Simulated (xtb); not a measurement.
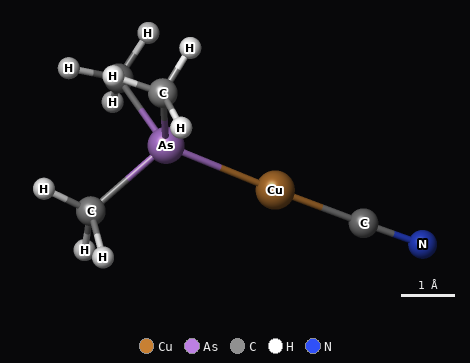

*The input geometry (ball-and-stick view, seen at a tilt). Sticks mark near contacts.*

Bond lengths as drawn: As–C 1.90 to 2.03 Å, As–Cu 2.35 Å, C–Cu 1.87 Å, C–H 1.00 to 1.20 Å and C–N 1.24 Å.

Geometry relaxation of C$_{4}$H$_{9}$AsCuN (part 1 of 5)

The run: geometry relaxation of C$_{4}$H$_{9}$AsCuN (Cu(AsMe3)(CN)), SMILES C[As](C)(C)->[Cu][C]#N. Method and program: GFN2-xTB (xtb 6.7.1).

Input file (start.xyz):
```
16
C4H9AsCuN
Cu    -0.010320    -0.008720    -2.330650
As     0.027710    -0.052950     0.015070
C     -1.649480    -0.074750     0.899850
C      1.017360    -1.423560     0.888550
C      0.774590     1.635980     0.869070
H     -1.569110    -0.204850     1.963980
H     -2.319140    -1.027910     0.618000
H     -2.428300     0.655290     0.496320
H      0.601320    -2.435460     0.599980
H      1.998700    -1.331660     0.698350
H      0.968180    -1.322800     1.886570
H      1.771210     1.769670     0.628150
H      0.256480     2.533270     0.526170
H      0.621230     1.439740     1.917260
C      0.011260     0.017220    -4.202010
N      0.045720     0.010640    -5.439740
```

Launch command:
```bash
xtb start.xyz --gfn 2 -c 0 -u 0 --ohess extreme | tee xtb.out
```

What the program printed:
```
* xtb version 6.7.1
   ID    Z sym.   atoms
    1   29 Cu     1
    2   33 As     2
    3    6 C      3-5, 15
    4    1 H      6-14
    5    7 N      16

           -------------------------------------------------
          |                Calculation Setup                |
           -------------------------------------------------

          program call               : xtb start.xyz --gfn 2 -c 0 -u 0 --ohess extreme
          coordinate file            : start.xyz
          omp threads                :                     1

           -------------------------------------------------
          |                 G F N 2 - x T B                 |
           -------------------------------------------------

      * Hamiltonian:
        H0-scaling (s, p, d)           1.850000    2.230000    2.230000
        zeta-weighting                 0.500000
      * Dispersion:
        s8                             2.700000
        a1                             0.520000
        a2                             5.000000
        s9                             5.000000
      * Repulsion:
        kExp                           1.500000    1.000000
        rExp                           1.000000
      * Coulomb:
        alpha                          2.000000
        third order                    shell-resolved
        anisotropic                    true
        a3                             3.000000
        a5                             4.000000
        cn-shift                       1.200000
        cn-exp                         4.000000
        max-rad                        5.000000

          ...................................................
          :                      SETUP                      :
          :.................................................:
          :  # basis functions                  49          :
          :  # atomic orbitals                  47          :
          :  # shells                           25          :
          :  # electrons                        46          :
          :  max. iterations                   250          :
          :  Hamiltonian                  GFN2-xTB          :
          :  restarted?                      false          :
          :  GBSA solvation                  false          :
          :  PC potential                    false          :
          :  electronic temp.          300.0000000     K    :
          :  accuracy                    1.0000000          :
          :  -> integral cutoff          0.2500000E+02      :
          :  -> integral neglect         0.1000000E-07      :
          :  -> SCF convergence          0.1000000E-05 Eh   :
          :  -> wf. convergence          0.1000000E-03 e    :
          :  Broyden damping             0.4000000          :
          :  net charge                          0          :
          :  unpaired electrons                  0          :
          ...................................................

 iter      E             dE          RMSdq      gap      omega  full diag
   1    -22.3929323 -0.223929E+02  0.731E+00    4.63       0.0  T
   2    -22.3783712  0.145612E-01  0.641E+00    4.64       1.0  T
   3    -22.4481714 -0.698002E-01  0.373E+00    4.18       1.0  T
   4    -22.4535618 -0.539045E-02  0.205E+00    3.81       1.0  T
   5    -22.4974824 -0.439206E-01  0.859E-01    3.83       1.0  T
   6    -22.4976196 -0.137131E-03  0.601E-01    3.83       1.0  T
   7    -22.4978433 -0.223731E-03  0.206E-01    3.74       1.0  T
   8    -22.4978839 -0.406297E-04  0.857E-02    3.70       1.0  T
   9    -22.4978949 -0.110273E-04  0.301E-02    3.66       1.0  T
  10    -22.4978961 -0.113263E-05  0.141E-02    3.66       1.8  T
  11    -22.4978965 -0.425992E-06  0.758E-03    3.66       3.3  T
  12    -22.4978965  0.222905E-07  0.483E-03    3.66       5.2  T
  13    -22.4978966 -0.109437E-06  0.141E-03    3.66      17.8  T
  14    -22.4978966 -0.820565E-08  0.385E-04    3.66      65.0  T
  15    -22.4978966 -0.872003E-09  0.173E-04    3.66     144.5  T

   *** convergence criteria satisfied after 15 iterations ***

         #    Occupation            Energy/Eh            Energy/eV
      -------------------------------------------------------------
         1        2.0000           -0.6610320             -17.9876
       ...           ...                  ...                  ...
        17        2.0000           -0.3879916             -10.5578
        18        2.0000           -0.3530052              -9.6058
        19        2.0000           -0.3434887              -9.3468
        20        2.0000           -0.3434769              -9.3465
        21        2.0000           -0.3255415              -8.8584
        22        2.0000           -0.3215258              -8.7492
        23        2.0000           -0.3215221              -8.7491 (HOMO)
        24                         -0.1870236              -5.0892 (LUMO)
        25                         -0.1821890              -4.9576
        26                         -0.1562295              -4.2512
        27                         -0.1270696              -3.4577
        28                         -0.0486891              -1.3249
       ...                                ...                  ...
        47                          1.4205651              38.6555
      -------------------------------------------------------------
                  HL-Gap            0.1344985 Eh            3.6599 eV
             Fermi-level           -0.2542728 Eh           -6.9191 eV

 SCC (total)                   0 d,  0 h,  0 min,  0.039 sec
 SCC setup                      ...        0 min,  0.000 sec (  0.657%)
 Dispersion                     ...        0 min,  0.000 sec (  0.608%)
 classical contributions        ...        0 min,  0.000 sec (  0.131%)
 integral evaluation            ...        0 min,  0.005 sec ( 12.396%)
 iterations                     ...        0 min,  0.022 sec ( 56.988%)
 molecular gradient             ...        0 min,  0.011 sec ( 28.406%)
 printout                       ...        0 min,  0.000 sec (  0.721%)

         :::::::::::::::::::::::::::::::::::::::::::::::::::::
         ::                     SUMMARY                     ::
         :::::::::::::::::::::::::::::::::::::::::::::::::::::
         :: total energy             -22.236542334829 Eh    ::
         :: gradient norm              0.279318411073 Eh/a0 ::
         :: HOMO-LUMO gap              3.659889719783 eV    ::
         ::.................................................::
         :: SCC energy               -22.497860685154 Eh    ::
         :: -> isotropic ES            0.029158263233 Eh    ::
         :: -> anisotropic ES          0.008412030484 Eh    ::
         :: -> anisotropic XC         -0.000382010372 Eh    ::
         :: -> dispersion             -0.010740889478 Eh    ::
         :: repulsion energy           0.261318350326 Eh    ::
         :: add. restraining           0.000000000000 Eh    ::
         :: total charge              -0.000000000000 e     ::
         :::::::::::::::::::::::::::::::::::::::::::::::::::::

      -----------------------------------------------------------
     |                   =====================                   |
     |                        A N C O P T                        |
     |                   =====================                   |
     |               Approximate Normal Coordinate               |
     |                Rational Function Optimizer                |
      -----------------------------------------------------------
      -----------------------------------------------------------
     |                   =====================                   |
     |                        A N C O P T                        |
     |                   =====================                   |
     |               Approximate Normal Coordinate               |
     |                Rational Function Optimizer                |
      -----------------------------------------------------------

          ...................................................
          :                      SETUP                      :
          :.................................................:
          :   optimization level           extreme          :
          :   max. optcycles                   320          :
          :   ANC micro-cycles                  20          :
          :   degrees of freedom                42          :
          :.................................................:
          :   RF solver                   davidson          :
          :   write xtbopt.log                true          :
          :   linear?                        false          :
          :   energy convergence         0.5000000E-07 Eh   :
          :   grad. convergence          0.5000000E-04 Eh/α :
          :   maxmium RF displ.          1.0000000          :
          :   Hlow (freq-cutoff)         0.1000000E-01      :
          :   Hmax (freq-cutoff)         5.0000000          :
          :   S6 in model hess.         20.0000000          :
          ...................................................

generating ANC from exact Hessian ...
Using Lindh-Hessian (1995)
 Shifting diagonal of input Hessian by    1.0364661701788262E-002
 Lowest  eigenvalues of input Hessian
    0.010000    0.010176    0.000000    0.000000    0.000000    0.000000
    0.000000    0.000000    0.010803    0.011546    0.012630    0.012936
    0.013292    0.013317    0.013987    0.014370    0.014518    0.028098
 Highest eigenvalues
    1.091729    1.130840    1.241081    1.288859    1.332647    1.946671

........................................................................
.............................. CYCLE    1 ..............................
........................................................................

 iter      E             dE          RMSdq      gap      omega  full diag
   1    -22.4978966 -0.224979E+02  0.421E-05    3.66       0.0  T
   2    -22.4978966  0.279279E-10  0.598E-05    3.66     418.0  T
   3    -22.4978966 -0.484590E-10  0.155E-05    3.66    1615.5  T
     SCC iter.                  ...        0 min,  0.006 sec
     gradient                   ...        0 min,  0.011 sec
 * total energy  :   -22.2365423 Eh     change       -0.2681553E-09 Eh
   gradient norm :     0.2793177 Eh/α   predicted     0.0000000E+00 (-100.00%)
   displ. norm   :     0.3661027 α      lambda       -0.6939595E-01
   maximum displ.:     0.1528031 α      in ANC's #19, #31, #20, ...

........................................................................
.............................. CYCLE    2 ..............................
........................................................................

 iter      E             dE          RMSdq      gap      omega  full diag
   1    -22.5562268 -0.225562E+02  0.106E+00    4.07       0.0  T
   2    -22.5563983 -0.171473E-03  0.644E-01    4.03       1.0  T
   3    -22.5563617  0.366126E-04  0.227E-01    4.03       1.0  T
   4    -22.5564119 -0.501846E-04  0.993E-02    4.04       1.0  T
   5    -22.5564222 -0.103538E-04  0.674E-02    4.05       1.0  T
   6    -22.5564548 -0.325813E-04  0.181E-02    4.06       1.4  T
   7    -22.5564551 -0.244129E-06  0.122E-02    4.06       2.0  T
   8    -22.5564552 -0.185687E-06  0.589E-03    4.06       4.2  T
   9    -22.5564553 -0.266625E-07  0.214E-03    4.06      11.7  T
  10    -22.5564553 -0.623778E-08  0.934E-04    4.06      26.8  T
  11    -22.5564553 -0.771696E-09  0.484E-04    4.06      51.7  T
     SCC iter.                  ...        0 min,  0.016 sec
     gradient                   ...        0 min,  0.011 sec
 * total energy  :   -22.2786626 Eh     change       -0.4212030E-01 Eh
   gradient norm :     0.0623706 Eh/α   predicted    -0.3934859E-01 (  -6.58%)
   displ. norm   :     0.2289429 α      lambda       -0.8594050E-02
   maximum displ.:     0.1075230 α      in ANC's #14, #13, #28, ...

........................................................................
.............................. CYCLE    3 ..............................
........................................................................

 iter      E             dE          RMSdq      gap      omega  full diag
   1    -22.5580303 -0.225580E+02  0.520E-01    4.13       0.0  T
   2    -22.5580885 -0.582277E-04  0.325E-01    4.13       1.0  T
   3    -22.5580945 -0.602323E-05  0.134E-01    4.14       1.0  T
   4    -22.5581019 -0.738071E-05  0.343E-02    4.14       1.0  T
   5    -22.5580993  0.263721E-05  0.180E-02    4.13       1.4  T
   6    -22.5581024 -0.312185E-05  0.711E-03    4.13       3.5  T
   7    -22.5581024 -0.168547E-07  0.485E-03    4.13       5.2  T
   8    -22.5581025 -0.651068E-07  0.167E-03    4.13      14.9  T
   9    -22.5581025 -0.310723E-08  0.105E-03    4.13      23.8  T
  10    -22.5581025 -0.683990E-09  0.334E-04    4.13      74.8  T
  11    -22.5581025 -0.474927E-10  0.228E-04    4.13     109.5  T
     SCC iter.                  ...        0 min,  0.016 sec
     gradient                   ...        0 min,  0.011 sec
 * total energy  :   -22.2835336 Eh     change       -0.4871002E-02 Eh
   gradient norm :     0.0112289 Eh/α   predicted    -0.4522248E-02 (  -7.16%)
   displ. norm   :     0.0736967 α      lambda       -0.3939881E-03
   maximum displ.:     0.0286610 α      in ANC's #2, #1, #28, ...

........................................................................
.............................. CYCLE    4 ..............................
........................................................................

 iter      E             dE          RMSdq      gap      omega  full diag
   1    -22.5580684 -0.225581E+02  0.178E-01    4.16       0.0  T
   2    -22.5580776 -0.922672E-05  0.108E-01    4.16       1.0  T
   3    -22.5580787 -0.113431E-05  0.506E-02    4.15       1.0  T
   4    -22.5580809 -0.212259E-05  0.179E-02    4.15       1.4  T
   5    -22.5580810 -0.102198E-06  0.125E-02    4.15       2.0  T
   6    -22.5580815 -0.521407E-06  0.476E-03    4.15       5.3  T
   7    -22.5580816 -0.137555E-06  0.240E-03    4.15      10.4  T
   8    -22.5580816 -0.421409E-08  0.570E-04    4.15      43.8  T
   9    -22.5580816 -0.221906E-09  0.231E-04    4.15     108.3  T
     SCC iter.                  ...        0 min,  0.014 sec
     gradient                   ...        0 min,  0.012 sec
 * total energy  :   -22.2837111 Eh     change       -0.1774498E-03 Eh
   gradient norm :     0.0041706 Eh/α   predicted    -0.1980650E-03 (  11.62%)
   displ. norm   :     0.0813591 α      lambda       -0.1297409E-03
   maximum displ.:     0.0376858 α      in ANC's #2, #9, #4, ...

........................................................................
.............................. CYCLE    5 ..............................
........................................................................

 iter      E             dE          RMSdq      gap      omega  full diag
   1    -22.5580744 -0.225581E+02  0.183E-01    4.14       0.0  T
   2    -22.5580827 -0.822964E-05  0.123E-01    4.14       1.0  T
   3    -22.5580888 -0.611460E-05  0.387E-02    4.15       1.0  T
   4    -22.5580898 -0.103644E-05  0.239E-02    4.15       1.0  T
   5    -22.5580884  0.143882E-05  0.135E-02    4.15       1.9  T
   6    -22.5580906 -0.224576E-05  0.224E-03    4.14      11.2  T
   7    -22.5580906 -0.484907E-08  0.134E-03    4.15      18.6  T
   8    -22.5580906 -0.256981E-08  0.541E-04    4.15      46.2  T
   9    -22.5580906 -0.195048E-09  0.238E-04    4.15     105.2  T
     SCC iter.                  ...        0 min,  0.014 sec
     gradient                   ...        0 min,  0.011 sec
 * total energy  :   -22.2836880 Eh     change        0.2307098E-04 Eh
   gradient norm :     0.0042489 Eh/α   predicted    -0.6530064E-04 (-383.04%)
   displ. norm   :     0.0545387 α      lambda       -0.1431796E-03
   maximum displ.:     0.0290650 α      in ANC's #2, #4, #3, ...

........................................................................
.............................. CYCLE    6 ..............................
........................................................................
```

Timing: the xtb run behind this (16 atoms in its input) needed 2.9 s (wall time) on one thread of Intel Xeon at 2.5 GHz (Skylake/Cascade Lake). The host was shared, so the time is rough.
